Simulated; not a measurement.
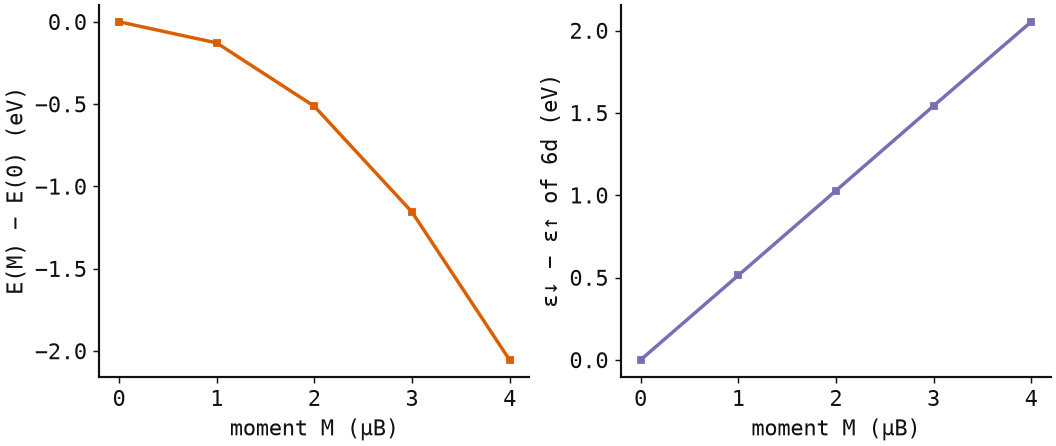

For Sg in [Rn] 5f14 6d4 7s2, the spin moment of the 6d shell is fixed at a series of values. The calculation used the in-house radial solver at this level: scalar-relativistic Kohn-Sham, PBE, spin-polarised, spherical densities, point nucleus. The plot shows the energy and the exchange splitting.

> Describe both curves.

The energy falls with the moment, to −2.05 eV at M = 4 μB, the largest moment run, in line with Hund's first rule (at fractional spins the functional's fractional-spin error adds to the fall). A fit E = −I M²/4 gives an exchange integral I of about 0.51 eV, and the exchange splitting grows nearly in proportion to M, to 2.05 eV (0.51 eV per μB).

Cost: 5 timed runs behind this took 0.55 s of wall time each, on one thread (processor not recorded).
